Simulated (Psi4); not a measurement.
# Run report: MgHS, single-point calculation

The run: single-point calculation of MgHS, multiplicity 2, SMILES [Mg][SH]. Method and program: PBE/6-311G*, UKS (Psi4 1.11).

The geometry comes from this level: PBE0-D4/def2-TZVP (4 decimals).

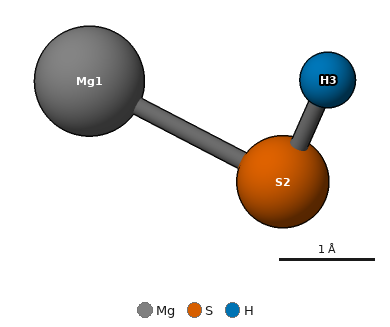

Fig. 1: The structure as given in the input (ball-and-stick view, seen at a tilt; atoms are numbered from 1 in the order of the input). Sticks mark near contacts. Bond lengths as drawn: H–S 1.35 Å and Mg–S 2.33 Å.

Summary:

```json
{"quantity": "outcome", "value": "converged"}
{"quantity": "total energy", "value": "−598.593777 hartree"}
{"quantity": "basis functions", "value": "55"}
{"quantity": "⟨S²⟩", "value": "0.751"}
{"quantity": "dipole moment", "value": "2.85 D"}
{"quantity": "hardware", "value": "1 thread of Intel Xeon (Sapphire Rapids), 64 GiB of memory available, shared host"}
{"quantity": "wall time", "value": "4.8 s"}
{"quantity": "peak memory", "value": "0.31 GiB"}
```

Input file (run.py):
```python
import psi4
from rdkit import Chem

psi4.set_memory(1600000000)
psi4.set_num_threads(1)
psi4.set_output_file('run.log', False)

rd = Chem.SDMolSupplier('hmgs.sdf', removeHs=False, sanitize=False)[0]
xyz = rd.GetConformer().GetPositions()
atoms = '\n'.join(f'{a.GetSymbol()} {x:.4f} {y:.4f} {z:.4f}' for a, (x, y, z) in zip(rd.GetAtoms(), xyz))
m = psi4.geometry('0 2\n' + atoms + '\nsymmetry c1')

psi4.set_options({
    'reference': 'uks',
    'scf_type': 'mem_df',
})

E, wfn = psi4.energy('pbe/6-311G*', return_wfn=True)
print(f'total energy {E:.8f} hartree = {E * 27.211386:.5f} eV')
for k, v in sorted(psi4.core.scalar_variables().items()):
    print(f'{k:45s} {v:18.10f}')
```

File hmgs.sdf:
```

     RDKit          3D

  3  2  0  0  0  0  0  0  0  0999 V2000
    1.3661   -0.5664    0.6783 Mg  0  0  0  0  0  1  0  0  0  0  0  0
   -0.6806   -0.4184   -0.4152 S   0  0  0  0  0  0  0  0  0  0  0  0
   -0.6964    0.9201   -0.2764 H   0  0  0  0  0  0  0  0  0  0  0  0
  2  1  1  0
  3  2  1  0
M  RAD  1   1   2
M  END
$$$$
```

Launched with:
```bash
python run.py
```

Output:
```
:18:07:34,25 INFO     [psi4.driver.driver:534] Return energy(): -598.5937773514823

    h
    h
    h

    -----------------------------------------------------------------------

    Memory:     1.5 GiB
    Threads:    1
                ecpint, einsums, f̶o̶r̶t̶e̶, gauxc, gcp, g̶d̶m̶a̶, geometric, g̶p̶u̶_̶d̶f̶c̶c̶,
                i̶n̶t̶e̶g̶r̶a̶t̶o̶r̶x̶x̶, i̶p̶i̶, libefp, m̶d̶i̶, m̶p̶2̶d̶, m̶r̶c̶c̶, ooo,
                o̶p̶e̶n̶f̶e̶r̶m̶i̶o̶n̶p̶s̶i̶4̶, pcmsolver, p̶s̶i̶4̶f̶o̶c̶k̶c̶i̶, p̶s̶i̶x̶a̶s̶,
                p̶y̶e̶i̶n̶s̶u̶m̶s̶, r̶e̶s̶p̶, s̶i̶m̶i̶n̶t̶, s̶n̶s̶m̶p̶2̶,
                v̶2̶r̶d̶m̶_̶c̶a̶s̶s̶c̶f̶

   => Loading Basis Set <=

    Name: 6-311G*
    Role: ORBITAL
    Keyword: BASIS

         ---------------------------------------------------------
                                   SCF
                              UKS Reference
                        1 Threads,   1525 MiB Core
         ---------------------------------------------------------

  ==> Geometry <==

    Molecular point group: c1
    Full point group: Cs

    Geometry (in Angstrom), charge = 0, multiplicity = 2:

       Center              X                  Y                   Z               Mass
    ------------   -----------------  -----------------  -----------------  -----------------
         MG           1.342505285588    -0.109876539484    -0.000000000000    23.985041697000
         S           -0.977951125080     0.038815041278     0.000000000000    31.972071174400
         H           -0.925678810589     1.383569641619    -0.000000000000     1.007825032230

  Running in c1 symmetry.

  Rotational constants: A =      9.54473  B =      0.22426  C =      0.21911 [cm^-1]
  Rotational constants: A = 286143.67833  B =   6723.07211  C =   6568.73674 [MHz]
  Nuclear repulsion =   52.325487327592249

  Charge       = 0
  Multiplicity = 2
  Electrons    = 29
  Nalpha       = 15
  Nbeta        = 14

  ==> Algorithm <==

  SCF Algorithm Type is MEM_DF.
  DIIS enabled.
  MOM disabled.
  Fractional occupation disabled.
  Guess Type is SAD.
  Energy threshold   = 1.00e-06
  Density threshold  = 1.00e-06
  Integral threshold = 1.00e-12

  ==> Primary Basis <==

  Basis Set: 6-311G*
    Blend: 6-311G*
    Number of shells: 27
    Number of basis functions: 55
    Number of Cartesian functions: 57
    Spherical Harmonics?: true
    Max angular momentum: 2

  ==> DFT Potential <==

   => LibXC <=

    Version 7.1.2

   => Composite Functional: PBE <=

    PBE GGA Exchange-Correlation Functional

    Deriv               =              1
    GGA                 =           TRUE
    Meta                =          FALSE

    Exchange Hybrid     =          FALSE
    MP2 Hybrid          =          FALSE

   => Exchange Functionals <=

    1.0000     XC_GGA_X_PBE

   => Correlation Functionals <=

    1.0000     XC_GGA_C_PBE

   => LibXC Density Thresholds  <==

    XC_GGA_C_PBE:  1.00E-12
    XC_GGA_X_PBE:  1.00E-15

   => Molecular Quadrature <=

    Radial Scheme          =       TREUTLER
    Pruning Scheme         =           NONE
    Nuclear Scheme         =       TREUTLER

    Blocking Scheme        =         OCTREE
    BS radius alpha        =              1
    Pruning alpha          =              1
    Radial Points          =             75
    Spherical Points       =            302
    Total Points           =          65427
    Total Blocks           =            578
    Max Points             =            255
    Max Functions          =             53
    Weights Tolerance      =       1.00E-15

   => Loading Basis Set <=

    Name: (6-311G* AUX)
    Role: JKFIT
    Keyword: DF_BASIS_SCF

  ==> Integral Setup <==

  DFHelper Memory: AOs need 0.007 GiB; user supplied 1.038 GiB.
  SCF_SUBTYPE=INCORE selected. In-core MEM_DF algorithm will be used.
  Using in-core AOs.

  ==> MemDFJK: Density-Fitted J/K Matrices <==

    J tasked:                   Yes
    K tasked:                    No
    wK tasked:                   No
    Memory [MiB]:              1062
    Algorithm:                 Core
    Schwarz Cutoff:           1E-12
    Mask sparsity (%):       3.6364
    Fitting Condition:        1E-10

   => Auxiliary Basis Set <=

  Basis Set: (6-311G* AUX)
    Blend: CC-PVTZ-JKFIT + DEF2-UNIVERSAL-JKFIT
    Number of shells: 81
    Number of basis functions: 263
    Number of Cartesian functions: 317
    Spherical Harmonics?: true
    Max angular momentum: 4

  Cached 100.0% of DFT collocation blocks in 0.080 [GiB].

  Minimum eigenvalue in the overlap matrix is 1.9985217916E-02.
  Reciprocal condition number of the overlap matrix is 4.3206595146E-03.
    Using symmetric orthogonalization.

  ==> Pre-Iterations <==

  SCF Guess: Superposition of Atomic Densities via on-the-fly atomic UHF (no occupation information).

   -------------------------
    Irrep   Nso     Nmo
   -------------------------
     A         55      55
   -------------------------
    Total      55      55
   -------------------------

  ==> Iterations <==

                           Total Energy        Delta E     RMS |[F,P]|

   @DF-UKS iter SAD:  -598.25846228479554   -5.98258e+02   0.00000e+00
   @DF-UKS iter   1:  -598.41385862005711   -1.55396e-01   1.33158e-02 ADIIS/DIIS
   @DF-UKS iter   2:  -597.45082451699022    9.63034e-01   2.14552e-02 ADIIS/DIIS
   @DF-UKS iter   3:  -598.54267847926906   -1.09185e+00   4.96034e-03 ADIIS/DIIS
   @DF-UKS iter   4:  -598.59128565197489   -4.86072e-02   1.37565e-03 ADIIS/DIIS
   @DF-UKS iter   5:  -598.59298093402811   -1.69528e-03   5.27292e-04 ADIIS/DIIS
   @DF-UKS iter   6:  -598.59374680358485   -7.65870e-04   9.88736e-05 DIIS
   @DF-UKS iter   7:  -598.59377583387447   -2.90303e-05   2.78400e-05 DIIS
   @DF-UKS iter   8:  -598.59377732959058   -1.49572e-06   2.31161e-06 DIIS
   @DF-UKS iter   9:  -598.59377735148234   -2.18918e-08   9.08066e-07 DIIS
  Energy and wave function converged.

  ==> Post-Iterations <==

   Electrons on quadrature grid:
      Nalpha   =   15.0000030297 ; deviation = 3.030e-06
      Nbeta    =   14.0000029908 ; deviation = 2.991e-06
      Ntotal   =   29.0000060206 ; deviation = 6.021e-06

   @Spin Contamination Metric:   9.667023496E-04
   @S^2 Expected:                7.500000000E-01
   @S^2 Observed:                7.509667023E-01
   @S   Expected:                5.000000000E-01
   @S   Observed:                5.000000000E-01

    Orbital Energies [Eh]
    ---------------------

    Alpha Occupied:

       1A    -88.005044     2A    -46.235073     3A     -7.641538
       4A     -5.663688     5A     -5.658853     6A     -5.654589
       7A     -2.956220     8A     -1.750377     9A     -1.749382
      10A     -1.746219    11A     -0.630676    12A     -0.347528
      13A     -0.263155    14A     -0.210996    15A     -0.169647

    Alpha Virtual:

      16A     -0.068097    17A     -0.059244    18A     -0.018996
      19A      0.018855    20A      0.059111    21A      0.074599
      22A      0.075166    23A      0.122384    24A      0.141384
      25A      0.171729    26A      0.202267    27A      0.221232
      28A      0.222770    29A      0.238312    30A      0.240009
      31A      0.337285    32A      0.422054    33A      0.516146
      34A      0.532753    35A      0.535655    36A      0.590696
      37A      0.732478    38A      0.793048    39A      0.818753
      40A      0.923033    41A      0.954756    42A      1.523152
      43A      1.567172    44A      1.658469    45A      2.245481
      46A      2.912946    47A      5.573276    48A      5.574443
      49A      5.659645    50A      7.542700    51A     17.017109
      52A     17.053505    53A     17.116370    54A    102.195891
      55A    188.042676

    Beta Occupied:

       1A    -88.004216     2A    -46.233397     3A     -7.640759
       4A     -5.663142     5A     -5.656630     6A     -5.654118
       7A     -2.953060     8A     -1.747243     9A     -1.746239
      10A     -1.742025    11A     -0.626466    12A     -0.345614
      13A     -0.253637    14A     -0.209048

    Beta Virtual:

      15A     -0.125702    16A     -0.037882    17A     -0.028557
      18A     -0.006029    19A      0.035706    20A      0.088281
      21A      0.095283    22A      0.095424    23A      0.134077
      24A      0.160822    25A      0.177878    26A      0.207658
      27A      0.253421    28A      0.255152    29A      0.269799
      30A      0.271573    31A      0.345661    32A      0.442853
      33A      0.542773    34A      0.551390    35A      0.553806
      36A      0.601288    37A      0.734045    38A      0.802788
      39A      0.827882    40A      0.924755    41A      0.964592
      42A      1.524846    43A      1.569297    44A      1.666883
      45A      2.245543    46A      2.923739    47A      5.578852
      48A      5.579997    49A      5.666352    50A      7.544375
      51A     17.017865    52A     17.054405    53A     17.120063
      54A    102.198412    55A    188.043595

    Final Occupation by Irrep:
              A
    DOCC [    14 ]
    SOCC [     1 ]
    NA   [    15 ]
    NB   [    14 ]

  @DF-UKS Final Energy:  -598.59377735148234

   => Energetics <=

    Nuclear Repulsion Energy =             52.3254873275922492
    One-Electron Energy =                -934.7435075113332914
    Two-Electron Energy =                 326.0713525976555047
    DFT Exchange-Correlation Energy =     -42.2471097653967576
    Empirical Dispersion Energy =           0.0000000000000000
    VV10 Nonlocal Energy =                  0.0000000000000000
    Total Energy =                       -598.5937773514823448

  UHF NO Occupations:
  HONO-2 :   13  A 1.9998399
  HONO-1 :   14  A 1.9997067
  HONO-0 :   15  A 1.0000000
  LUNO+0 :   16  A 0.0002933
  LUNO+1 :   17  A 0.0001601
  LUNO+2 :   18  A 0.0000175
  LUNO+3 :   19  A 0.0000095

Computation Completed

Properties will be evaluated at   0.000000,   0.000000,   0.000000 [a0]

Properties computed using the SCF density matrix

 Multipole Moments:

 ------------------------------------------------------------------------------------
     Multipole            Electronic (a.u.)      Nuclear  (a.u.)        Total (a.u.)
 ------------------------------------------------------------------------------------

 L = 1.  Multiply by 2.5417464519 to convert [e a0] to [Debye]
 Dipole X            :          1.9754551           -0.8746283            1.1008268
 Dipole Y            :         -1.0812887            1.2965257            0.2152370
 Dipole Z            :          0.0000000           -0.0000000            0.0000000
 Magnitude           :                                                    1.1216713

 ------------------------------------------------------------------------------------

	total time  =          4 seconds =       0.07 minutes
```

Standard output:
```
total energy -598.59377735 hartree = -16288.56633 eV
CURRENT ENERGY                                   -598.5937773515
CURRENT REFERENCE ENERGY                         -598.5937773515
DD SOLVATION ENERGY                                 0.0000000000
DFT FUNCTIONAL TOTAL ENERGY                      -598.5937773515
DFT TOTAL ENERGY                                 -598.5937773515
DFT VV10 ENERGY                                     0.0000000000
DFT XC ENERGY                                     -42.2471097654
GRID ELECTRONS ALPHA                               15.0000030297
GRID ELECTRONS BETA                                14.0000029908
GRID ELECTRONS TOTAL                               29.0000060206
NUCLEAR REPULSION ENERGY                           52.3254873276
ONE-ELECTRON ENERGY                              -934.7435075113
PCM POLARIZATION ENERGY                             0.0000000000
PE ENERGY                                           0.0000000000
SCF ITERATION ENERGY                             -598.5937773515
SCF ITERATIONS                                      9.0000000000
SCF TOTAL ENERGY                                 -598.5937773515
TWO-ELECTRON ENERGY                               326.0713525977
XC GRID RADIAL POINTS                              75.0000000000
XC GRID SPHERICAL POINTS                          302.0000000000
XC GRID TOTAL POINTS                            65427.0000000000
```
